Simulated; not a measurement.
# S on the Mo(110) surface

S atoms on one face of a Mo(110) slab of four planes, one for every four atoms of the outermost plane. The atoms were relaxed with PBEsol. Deeper planes are drawn paler.

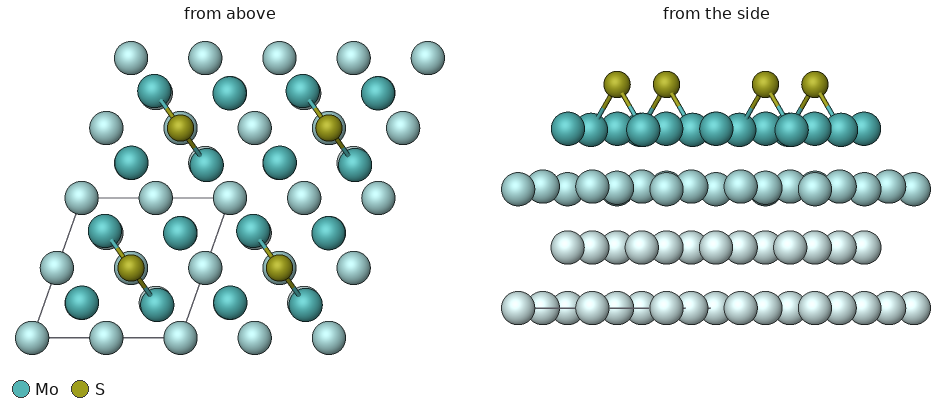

Each S sits on a bridge between two atoms, 1.65 Å above the outermost plane of Mo, with S–Mo distances of 2.36 Å. Whether another site would be lower in energy isn't told by this run.

Measured cost: 4.7 min on 4 threads of Arm Neoverse V2, shared host (relaxation of atoms and DOS, PBEsol, Mo16S, 17 atoms, k-mesh 6×6×1, cutoff 420 eV).
